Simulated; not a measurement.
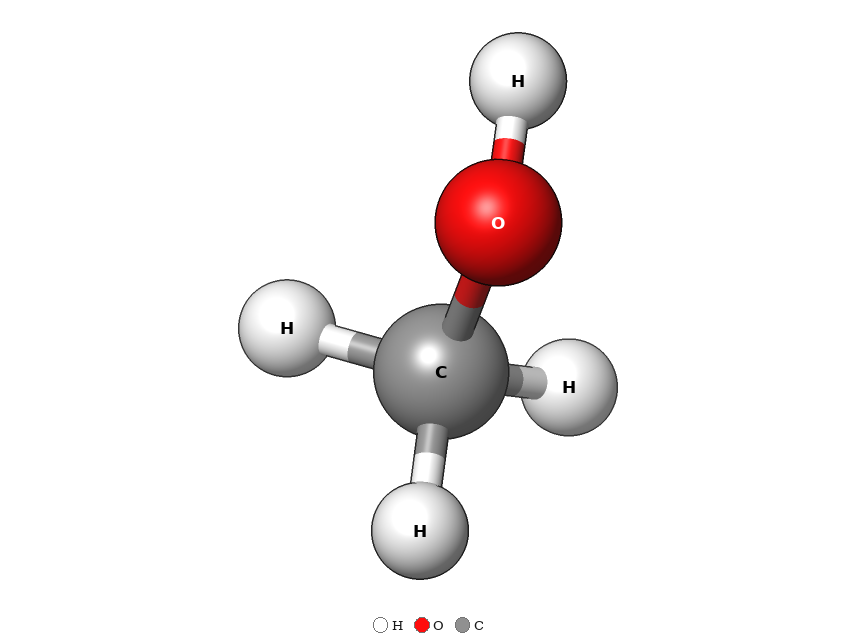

The picture shows a molecular structure as a ball-and-stick model.

The geometry was computed by an optimisation with PBE0-D4/def2-TZVP.

> Which formula does it have?

CH₄O, 6 atoms: 1 carbon, 4 hydrogen and 1 oxygen.

> What is the point group of this geometry?

Cs.

> How many sets of symmetry-equivalent atoms are there?

5: 1 H, 1 O, 1 C, 1 H, 2 H.

> Count the bonded pairs by element.

3 C–H, 1 O–H, 1 C–O. Sticks follow a distance rule.

The PBE0-D4/def2-TZVP relaxation behind this (6 atoms in its input) took 1.6 s (wall time) on 8 threads of Arm Neoverse V2. The host was shared, so the time is rough. The program was a development build.
